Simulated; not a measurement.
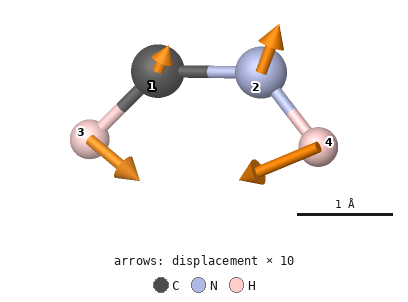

A relaxation of CH₂N (multiplicity 2). The starting structure is drawn; orange arrows show the displacements, magnified 10 times. The two geometries are superimposed by the best rigid fit.

A ball-and-stick model, seen at a tilt.

Computed with UKS PBE0-D4/def2-TZVP. Set-up: force threshold 0.005 eV/Å; at most 200 steps.

> What happened in the run?

After 5 accepted moves (6 points after the start) the energy has fallen by 0.96 kcal/mol. The largest force component goes from 0.44 to 0.0022 eV/Å. The line search rejected the trial step at point 3 of the run, counted from 0. The largest move after the best rigid fit is that of H4, 0.100 Å. By element the largest moves are H 0.100 Å, N 0.056 Å, C 0.031 Å. Among the contacts that change: C1–H3 1.081 → 1.099 Å, C1–N2 1.210 → 1.217 Å. Bond angles that change, for instance: C1–N2–H4 130.6° → 121.5°, N2–C1–H3 137.7° → 134.5°.

The PBE0-D4/def2-TZVP relaxation behind this (4 atoms in its input) took 4.5 s of wall time on 2 threads of Arm Neoverse V2. Command: `dft run in.yaml --threads 2 --pin off --events-out ev --progress --plain --max-ram 4352MiB`. The host was shared with other jobs. The program was a development build.
